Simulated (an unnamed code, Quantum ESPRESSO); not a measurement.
# Mode couplings of CdPb in the L10 ordering in a second program

What λ does ph.x give for CdPb in the L10 ordering, and how does it hang on the broadening? The first relaxation steps of the session are not shown, so no cell shown is the starting entry, unless a step says so.

Program: the unnamed code and Quantum ESPRESSO 7.5. Level of theory: DFT PBEsol, scalar-relativistic, plane waves, PAW, in the first sound run; inputs show where later runs differ. Results are calculated unless marked as measured.

The structure was built from a prototype and need not be the compound's stable phase.

## 1. The cell after earlier relaxation steps

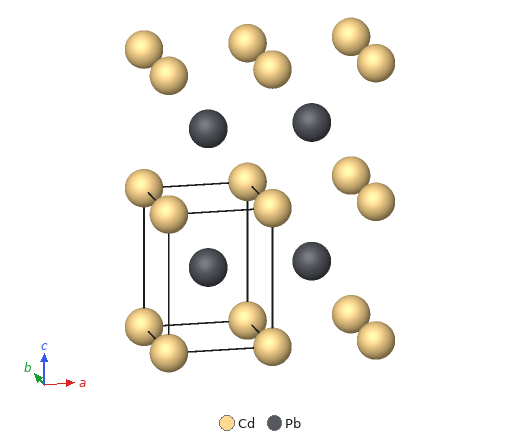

Start, viewed slightly off an axis; cadmium orange, lead dark grey. 2×1×2 cells are drawn. Some periodic images of atoms are drawn too.

Coordinates:

```cif
data_structure
_symmetry_space_group_name_H-M 'P 1'
_symmetry_Int_Tables_number 1
_cell_length_a 3.3761
_cell_length_b 3.3761
_cell_length_c 4.5446
_cell_angle_alpha 90.000
_cell_angle_beta 90.000
_cell_angle_gamma 90.000
_cell_volume 51.80
loop_
_atom_site_label
_atom_site_type_symbol
_atom_site_fract_x
_atom_site_fract_y
_atom_site_fract_z
_atom_site_occupancy
Cd1 Cd 0.00000 0.00000 0.00000 1
Pb2 Pb 0.50000 0.50000 0.50000 1
```

## 2. Tight relaxation

Phonons are second derivatives about the minimum, so the remaining forces must be small: the thresholds are tightened. Earlier relaxation steps are not shown.

The input, input.yaml:

```yaml
crystal:
  lattice:
    - [3.37608483, 0.0, 0.0]
    - [0.0, 3.37608483, 0.0]
    - [0.0, 0.0, 4.5446357298]
  atoms:
    - { symbol: Cd, position: [0.0, 0.0, 0.0] }
    - { symbol: Pb, position: [0.5, 0.5, 0.5] }
kpoints:
  mp_grid: { grid: [10, 10, 6] }
hamiltonian:
  xc: pbesol
scf:
  occupations: { method: methfessel_paxton, width: 0.2 }
output:
  forces: true
  stress: true
  eigenvalues: true
relax:
  adjacent_minimum: "off"
  f_tol: 0.001
  max_steps: 60
  cell: { stress_tol: 0.01 }
```

Started as:

```sh
dft run input.yaml --threads 4 --pin off --max-ram 8192MiB --backend cpu --events-out ev --progress --plain --runs-dir out
```

Numbers of over 12 decimals in the logs are rounded to 6 here.

Log:

```text
[the first part of the log is left out]
  E_xc         = -394.844946
  E_vxc        = -354.288592  (∫ρ·V_xc dr)
  E_paw        = -14268.989238  (= ΣΔE_a)
  E_vpaw       = -874.456742  (= ΣTr[D̂ρ^β])
  E_aug_tail   = 0.000061  (compensation charges beyond the density's cutoff)
  E_ewald      = -4127.379675
  E_core_change = 0.404076  (= ΣΔE_core)
  E_smearing   = 0.004460  (= −TS)
  E_closure    = 0.000000  (closes the sum)
  Σ components = -19938.870041   (vs F -19938.870041, Δ=0.00e0)
--- Forces (eV/Å), atoms counted from 1 ---
  atom   1  Cd    -0.00000000    -0.00000000     0.00000000
  atom   2  Pb     0.00000000     0.00000000     0.00000000
  max |Σ_I F_I| component: 3.75e-29 eV/Å
--- Stress (GPa, compression-positive) ---
        0.003314       0.000000       0.000000
        0.000000       0.003314       0.000000
        0.000000       0.000000       0.002155
  P = ⅓ Tr σ = 0.0029 GPa (0.029 kbar)
--- Band table (eV; the first three rows and the last of 84) ---
  k-point 0: bands = ["-90.3497", "-51.4414", "-51.4248", "-51.4248", "-4.8624", "-4.6884", "-4.5148", "-4.5148", "-4.4630", "1.1767", "3.3159", "3.4731", "3.7822", "3.7822", "3.9045", "10.3131", "10.6495", "15.6560", "15.6560", "19.3274", "20.3708"]
  k-point 1: bands = ["-90.3497", "-51.4414", "-51.4248", "-51.4248", "-4.8617", "-4.6821", "-4.5150", "-4.5150", "-4.4627", "1.3350", "3.3141", "3.4753", "3.7689", "3.7689", "3.9035", "8.1760", "13.1878", "15.9187", "15.9187", "19.4620", "20.4582"]
  k-point 2: bands = ["-90.3497", "-51.4414", "-51.4248", "-51.4248", "-4.8602", "-4.6694", "-4.5152", "-4.5152", "-4.4621", "1.7254", "3.3106", "3.4789", "3.7424", "3.7424", "3.9014", "6.4731", "16.0602", "16.6108", "16.6108", "19.7748", "20.7053"]
  k-point 83: bands = ["-90.3493", "-51.4405", "-51.4308", "-51.4308", "-4.7313", "-4.6412", "-4.6412", "-4.4559", "-4.3191", "3.3248", "3.4180", "3.4180", "3.8291", "4.1076", "6.1268", "11.3579", "11.3579", "12.9198", "13.4415", "13.4788", "13.4788"]
--- Relaxed structure (2 steps of the walk, 2 accepted, 1 SCFs on fresh bases) ---
  F+E_penalty+E_count = -19938.87004068 eV   max|allowed force component| = 1.913e-29 eV/Å   (the final SCF, on the basis selected at the relaxed cell)
  cell:  # Å, volume = 51.7829 Å³
    - [3.375800, 0, 0.0]
    - [0, 3.375800, 0.0]
    - [0.0, 0.0, 4.543942]
  atoms:
    - { symbol: Cd, position: [0.0, 0.0, 0.0] }
    - { symbol: Pb, position: [0.5, 0.5, 0.500000] }
```

Elapsed: 3.2 s, on 4 threads of Arm Neoverse V2, shared host; peak memory 0.41 GiB; 11 s of CPU time.

Little changed from the start: no atom moved by 0.005 Å and no cell edge by 0.1 %.

Numbers from this step:

| Item | Value |
| --- | --- |
| pressure | 0.002928 GPa |
| volume per atom | 25.89 Å³ |
| metallic on mesh | yes |
| gap on the k-mesh | 0 eV |

The largest force is now zero by symmetry and the largest stress component 0.0033 GPa.

## 3. Ground state with pw.x

ph.x needs a tightly converged ground state on the same k mesh; the cell is that of the step before.

This step: DFT PBEsol, scalar-relativistic, plane waves, GBRV ultrasoft pseudopotentials (Quantum ESPRESSO 7.5).

The input, pw.in:

```
&control
   calculation = 'scf'
   prefix = 'x'
   outdir = './tmp'
   pseudo_dir = './pseudo'
   tprnfor = .true.
   tstress = .true.
/
&system
   ibrav = 6
   celldm(1) = 6.3793367
   celldm(3) = 1.34603421
   nat = 2
   ntyp = 2
   ecutwfc = 45.0
   ecutrho = 360.0
   occupations = 'smearing'
   smearing = 'mv'
   degauss = 0.01469973
   nbnd = 23
/
&electrons
   conv_thr = 1.0d-11
   mixing_beta = 0.5
/
ATOMIC_SPECIES
 Cd    112.4140  Cd.upf
 Pb    207.2000  Pb.upf
ATOMIC_POSITIONS crystal
 Cd     0.000000000   0.000000000   0.000000000
 Pb     0.500000000   0.500000000   0.500000000
K_POINTS automatic
 6 6 4 0 0 0
```

Started as:

```sh
OMP_NUM_THREADS=1 mpirun -n 4 pw.x -nk 4 -in pw.in > pw.x.log
```

Log:

```text
Program PWSCF v.7.5

     This program is part of the open-source Quantum ESPRESSO suite
     for quantum simulation of materials; please cite
         "P. Giannozzi et al., J. Phys.:Condens. Matter 21 395502 (2009);
         "P. Giannozzi et al., J. Phys.:Condens. Matter 29 465901 (2017);
         "P. Giannozzi et al., J. Chem. Phys. 152 154105 (2020);
     in publications or presentations arising from this work. More details at

     G-vector sticks info
     --------------------
     sticks:   dense  smooth     PW     G-vecs:    dense   smooth      PW
     Sum        1177     593    177                40347    14317    2477

     Using Slab Decomposition

     bravais-lattice index     =            6
     lattice parameter (alat)  =       6.3793  a.u.
     unit-cell volume          =     349.4481 (a.u.)^3
     number of atoms/cell      =            2
     number of atomic types    =            2
     number of electrons       =        26.00
     number of Kohn-Sham states=           23
     kinetic-energy cutoff     =      45.0000  Ry
     charge density cutoff     =     360.0000  Ry
     scf convergence threshold =      1.0E-11
     mixing beta               =       0.5000
     number of iterations used =            8  plain     mixing
     Exchange-correlation= SLA  PW   PSX  PSC
                           (   1   4  10   8   0   0   0)

     celldm(1)=   6.379337  celldm(2)=   0.000000  celldm(3)=   1.346034
     celldm(4)=   0.000000  celldm(5)=   0.000000  celldm(6)=   0.000000

     crystal axes: (cart. coord. in units of alat)
               a(1) = (   1.000000   0.000000   0.000000 )
               a(2) = (   0.000000   1.000000   0.000000 )
               a(3) = (   0.000000   0.000000   1.346034 )

     reciprocal axes: (cart. coord. in units 2 pi/alat)
               b(1) = (  1.000000  0.000000  0.000000 )
               b(2) = (  0.000000  1.000000  0.000000 )
               b(3) = (  0.000000  0.000000  0.742923 )

     PseudoPot. # 1 for Cd read from file:
     ./pseudo/Cd.upf
     Pseudo is Ultrasoft + core correction, Zval = 12.0
     Using radial grid of  889 points,  6 beta functions with:
                l(1) =   0
                l(2) =   0
                l(3) =   1
                l(4) =   1
                l(5) =   2
                l(6) =   2
     Q(r) pseudized with  6 coefficients,  rinner =    1.000   1.000   1.000
                                                       1.000   1.000

     PseudoPot. # 2 for Pb read from file:
     ./pseudo/Pb.upf
     Pseudo is Ultrasoft + core correction, Zval = 14.0
     Using radial grid of  899 points,  6 beta functions with:
                l(1) =   0
                l(2) =   0
                l(3) =   1
                l(4) =   1
                l(5) =   2
                l(6) =   2
     Q(r) pseudized with  6 coefficients,  rinner =    1.000   1.000   1.000
                                                       1.000   1.000

     atomic species   valence    mass     pseudopotential
     Cd               12.00   112.41400     Cd( 1.00)
     Pb               14.00   207.20000     Pb( 1.00)

     16 Sym. Ops., with inversion, found

   Cartesian axes

     site n.     atom                  positions (alat units)
         1        Cd     tau(   1) = (   0.0000000   0.0000000   0.0000000  )
         2        Pb     tau(   2) = (   0.5000000   0.5000000   0.6730171  )

     number of k points=    30  Marzari-Vanderbilt smearing, width (Ry)=  0.0147
                       cart. coord. in units 2pi/alat
        k(    1) = (   0.0000000   0.0000000   0.0000000), wk =   0.0138889
        k(    2) = (   0.0000000   0.0000000   0.1857308), wk =   0.0277778
        k(    3) = (   0.0000000   0.0000000  -0.3714616), wk =   0.0138889
        k(    4) = (   0.0000000   0.1666667   0.0000000), wk =   0.0555556
        k(    5) = (   0.0000000   0.1666667   0.1857308), wk =   0.1111111
        k(    6) = (   0.0000000   0.1666667  -0.3714616), wk =   0.0555556
        k(    7) = (   0.0000000   0.3333333   0.0000000), wk =   0.0555556
        k(    8) = (   0.0000000   0.3333333   0.1857308), wk =   0.1111111
        k(    9) = (   0.0000000   0.3333333  -0.3714616), wk =   0.0555556
        k(   10) = (   0.0000000  -0.5000000   0.0000000), wk =   0.0277778
        k(   11) = (   0.0000000  -0.5000000   0.1857308), wk =   0.0555556
        k(   12) = (   0.0000000  -0.5000000  -0.3714616), wk =   0.0277778
        k(   13) = (   0.1666667   0.1666667   0.0000000), wk =   0.0555556
        k(   14) = (   0.1666667   0.1666667   0.1857308), wk =   0.1111111
        k(   15) = (   0.1666667   0.1666667  -0.3714616), wk =   0.0555556
        k(   16) = (   0.1666667   0.3333333   0.0000000), wk =   0.1111111
[...]
k(   23) = (   0.3333333   0.3333333   0.1857308), wk =   0.1111111
        k(   24) = (   0.3333333   0.3333333  -0.3714616), wk =   0.0555556
        k(   25) = (   0.3333333  -0.5000000   0.0000000), wk =   0.0555556
        k(   26) = (   0.3333333  -0.5000000   0.1857308), wk =   0.1111111
        k(   27) = (   0.3333333  -0.5000000  -0.3714616), wk =   0.0555556
        k(   28) = (  -0.5000000  -0.5000000   0.0000000), wk =   0.0138889
        k(   29) = (  -0.5000000  -0.5000000   0.1857308), wk =   0.0277778
        k(   30) = (  -0.5000000  -0.5000000  -0.3714616), wk =   0.0138889

     Dense  grid:    40347 G-vectors     FFT dimensions: (  40,  40,  54)

     Smooth grid:    14317 G-vectors     FFT dimensions: (  27,  27,  40)

     Initial potential from superposition of free atoms

     starting charge      25.4979, renormalised to      26.0000

     negative rho (up, down):  3.888E-02 0.000E+00
     Starting wfcs are   18 randomized atomic wfcs +    5 random wfcs

     Self-consistent Calculation

     iteration #  1     ecut=    45.00 Ry     beta= 0.50
     Davidson diagonalization with overlap
     ethr =  1.00E-02,  avg # of iterations =  5.3

     Threshold (ethr) on eigenvalues was too large:
     Diagonalizing with lowered threshold

     Davidson diagonalization with overlap
     ethr =  3.77E-04,  avg # of iterations =  1.8

     negative rho (up, down):  3.794E-02 0.000E+00

     total energy              =    -278.34266451 Ry
     estimated scf accuracy    <       0.09886136 Ry

     iteration #  2     ecut=    45.00 Ry     beta= 0.50
     Davidson diagonalization with overlap
     ethr =  3.80E-04,  avg # of iterations =  2.4

     negative rho (up, down):  3.844E-02 0.000E+00

     total energy              =    -278.36539768 Ry
[...]
Davidson diagonalization with overlap
     ethr =  1.64E-10,  avg # of iterations =  4.7

     negative rho (up, down):  3.915E-02 0.000E+00

     total energy              =    -278.36608604 Ry
     estimated scf accuracy    <          2.9E-09 Ry

     iteration #  8     ecut=    45.00 Ry     beta= 0.50
     Davidson diagonalization with overlap
     ethr =  1.11E-11,  avg # of iterations =  4.0

     negative rho (up, down):  3.915E-02 0.000E+00

     total energy              =    -278.36608604 Ry
     estimated scf accuracy    <          5.3E-11 Ry

     iteration #  9     ecut=    45.00 Ry     beta= 0.50
     Davidson diagonalization with overlap
     ethr =  2.03E-13,  avg # of iterations =  5.1

     negative rho (up, down):  3.915E-02 0.000E+00

     End of self-consistent calculation

          k = 0.0000 0.0000 0.0000 (  1811 PWs)   bands (ev):

    -5.9276  -5.7786  -5.6005  -5.6005  -5.5314   0.1040   2.2894   2.4583
     2.7699   2.7699   2.8803   9.2378   9.5750  14.5959  14.5959  18.2881
    19.0782  19.3686  22.0902  22.4583  22.4583  22.5539  26.4166

          k = 0.0000 0.0000 0.1857 (  1774 PWs)   bands (ev):

    -5.9262  -5.7659  -5.6009  -5.6009  -5.5308   0.4408   2.2858   2.4619
     2.7430   2.7430   2.8782   6.1579  13.5505  15.1731  15.1731  18.5758
    19.0906  19.5569  20.4810  20.4810  20.6084  21.6652  25.8202

          k = 0.0000 0.0000-0.3715 (  1778 PWs)   bands (ev):

    -5.9248  -5.7532  -5.6013  -5.6013  -5.5302   0.9074   2.2823   2.4634
     2.7165   2.7165   2.8761   4.7000  16.1173  16.1173  17.0318  18.0749
    18.7189  18.7189  19.0798  19.8975  20.8571  20.9546  21.1555

          k = 0.0000 0.1667 0.0000 (  1789 PWs)   bands (ev):

    -5.8769  -5.7392  -5.6349  -5.5962  -5.5592   0.4682   2.3488   2.5287
     2.6707   2.7706   2.8277   9.4045   9.7918  12.4212  15.0869  18.9173
    19.1191  19.7304  19.9184  22.0993  22.7371  22.9135  25.3528

          k = 0.0000 0.1667 0.1857 (  1778 PWs)   bands (ev):

    -5.8753  -5.7270  -5.6382  -5.5976  -5.5592   0.7585   2.3480   2.5375
     2.7051   2.7503   2.8312   6.5828  11.7093  14.7374  15.6138  16.7504
    19.0319  19.2854  20.7919  21.3240  22.3543  23.2813  25.7256

          k = 0.0000 0.1667-0.3715 (  1774 PWs)   bands (ev):

    -5.8738  -5.7147  -5.6415  -5.5989  -5.5592   1.1149   2.3473   2.5495
     2.7324   2.8323   2.8347   5.1026  12.6513  14.9606  16.4587  18.5001
    19.0975  19.1287  19.2267  21.0061  21.2396  22.8939  24.1853

          k = 0.0000 0.3333 0.0000 (  1782 PWs)   bands (ev):

    -5.8288  -5.7027  -5.6143  -5.6087  -5.5876   1.4982   2.4019   2.4912
     2.7256   2.7259   2.7720   7.6304  11.2937  11.8347  16.2205  16.4194
    16.7432  19.0530  19.6838  21.8322  22.8051  24.2866  25.6591

          k = 0.0000 0.3333 0.1857 (  1778 PWs)   bands (ev):

    -5.8254  -5.7113  -5.6154  -5.5989  -5.5908   1.5097   2.4082   2.6640
     2.7336   2.7704   2.9304   7.5328   8.8034  13.1595  15.7950  16.7752
    19.0557  19.8763  20.2783  21.1205  22.2747  24.0401  24.7346

          k = 0.0000 0.3333-0.3715 (  1782 PWs)   bands (ev):

[...]
19.5205  19.7918  20.1815  21.7244  21.7488  24.1919  25.1018

          k = 0.0000-0.5000 0.0000 (  1778 PWs)   bands (ev):

[...]
17.6518  19.0580  20.2714  20.8010  20.9976  25.8602  27.2800

          k = 0.0000-0.5000 0.1857 (  1766 PWs)   bands (ev):

[...]
18.2294  19.0614  20.5712  21.0734  21.1280  24.1035  25.2797

          k = 0.0000-0.5000-0.3715 (  1776 PWs)   bands (ev):

[...]
20.1269  20.2168  20.9885  22.0863  22.3467  22.8480  24.0646

          k = 0.1667 0.1667 0.0000 (  1779 PWs)   bands (ev):

[...]
19.4742  19.7825  20.0205  21.4927  22.0259  22.5485  22.5756

          k = 0.1667 0.1667 0.1857 (  1774 PWs)   bands (ev):

[...]
17.5509  19.0619  21.5359  22.5241  22.8086  23.9624  24.0097

          k = 0.1667 0.1667-0.3715 (  1784 PWs)   bands (ev):

[...]
19.0547  20.3188  20.3350  22.2224  23.2973  23.3209  24.5252

          k = 0.1667 0.3333 0.0000 (  1782 PWs)   bands (ev):

[...]
16.9253  18.6196  19.0651  21.9425  22.1047  23.0473  26.0059

          k = 0.1667 0.3333 0.1857 (  1781 PWs)   bands (ev):

[...]
k = 0.1667 0.3333-0.3715 (  1786 PWs)   bands (ev):

[...]
k = 0.1667-0.5000 0.0000 (  1770 PWs)   bands (ev):

[...]
k = 0.1667-0.5000 0.1857 (  1782 PWs)   bands (ev):

[...]
k = 0.1667-0.5000-0.3715 (  1776 PWs)   bands (ev):

[...]
k = 0.3333 0.3333 0.0000 (  1784 PWs)   bands (ev):

[...]
k = 0.3333 0.3333 0.1857 (  1786 PWs)   bands (ev):

[...]
16.0330  17.2157  19.0609  20.6144  22.6650  22.9839  27.2014

          k = 0.3333 0.3333-0.3715 (  1790 PWs)   bands (ev):

[...]
16.5707  17.6464  19.0612  22.7067  23.2015  26.9205  27.3803

          k = 0.3333-0.5000 0.0000 (  1776 PWs)   bands (ev):

[...]
15.6981  15.9015  19.0567  20.4003  21.1170  21.4107  21.4278

          k = 0.3333-0.5000 0.1857 (  1784 PWs)   bands (ev):

[...]
15.9683  16.8327  19.0567  20.3419  21.0934  24.3408  25.1716

          k = 0.3333-0.5000-0.3715 (  1796 PWs)   bands (ev):

    -5.7605  -5.7344  -5.6933  -5.5825  -5.4514   2.2089   2.3854   2.4857
     2.7788   2.9780   4.6702   9.1584  10.1677  10.2357  11.8168  14.9305
    14.9529  15.1494  19.0612  23.5507  24.3092  25.8807  26.6544

          k =-0.5000-0.5000 0.0000 (  1804 PWs)   bands (ev):

    -5.8068  -5.7255  -5.7255  -5.5802  -5.3873   2.0925   2.5744   2.5744
     2.7606   3.0854   5.2570   8.5974   8.5974  10.9112  14.2400  15.9869
    15.9869  16.6663  18.7871  19.1204  20.1139  20.1139  20.1289

          k =-0.5000-0.5000 0.1857 (  1796 PWs)   bands (ev):

    -5.8024  -5.7260  -5.7260  -5.5649  -5.3873   2.1881   2.4856   2.4856
     2.7909   3.0856   5.1527   9.2425   9.2425  11.2267  13.1116  14.1606
    14.1606  14.7529  19.0581  21.3640  22.5007  22.5007  23.0461

          k =-0.5000-0.5000-0.3715 (  1816 PWs)   bands (ev):

    -5.7981  -5.7265  -5.7265  -5.5496  -5.3872   2.2944   2.4027   2.4027
     2.8216   3.0858   5.0347  10.3273  10.3273  11.8591  12.3814  12.3953
    12.3953  13.2201  19.0608  25.1670  26.3413  26.3413  26.9141

     the Fermi energy is    11.4878 ev

!    total energy              =    -278.36608604 Ry
     estimated scf accuracy    <          8.4E-12 Ry
     smearing contrib. (-TS)   =       0.00012477 Ry
     internal energy E=F+TS    =    -278.36621081 Ry

     The total energy is F=E-TS. E is the sum of the following terms:
     one-electron contribution =     -48.19868838 Ry
     hartree contribution      =      47.07619823 Ry
     xc contribution           =    -102.09646063 Ry
     ewald contribution        =    -175.14726003 Ry

     convergence has been achieved in   9 iterations

     negative rho (up, down):  3.915E-02 0.000E+00

     Forces acting on atoms (cartesian axes, Ry/au):

     atom    1 type  1   force =     0.00000000    0.00000000    0.00000000
     atom    2 type  2   force =     0.00000000    0.00000000    0.00000000

     Total force =     0.000000     Total SCF correction =     0.000000

     Computing stress (Cartesian axis) and pressure

     negative rho (up, down):  3.915E-02 0.000E+00
          total   stress  (Ry/bohr**3)                   (kbar)     P=       -0.59
  -0.00003930   0.00000000   0.00000000           -5.78        0.00        0.00
   0.00000000  -0.00003930   0.00000000            0.00       -5.78        0.00
   0.00000000   0.00000000   0.00006654            0.00        0.00        9.79

     Writing all to output data dir ./tmp/x.save/ :
     XML data file, charge density, pseudopotentials, collected wavefunctions

   JOB DONE.
```

Hardware: 4 MPI ranks.

Numbers from this step:

| Property | Result |
| --- | --- |
| pressure | -0.05900 GPa |

With these potentials, mesh and smearing the cell is at -0.059 GPa.

(Continued in part 2 of 4.)

[Logs are printed without paths, hosts, clocks, repeated set-up lines and the standing remarks that a program may print on its own settings, such as how far it seeks lower states.]

[Hosts, paths, dates, database ids (printed as entryN), source tags and the programs' standing remarks are cut or masked in the printed files.]
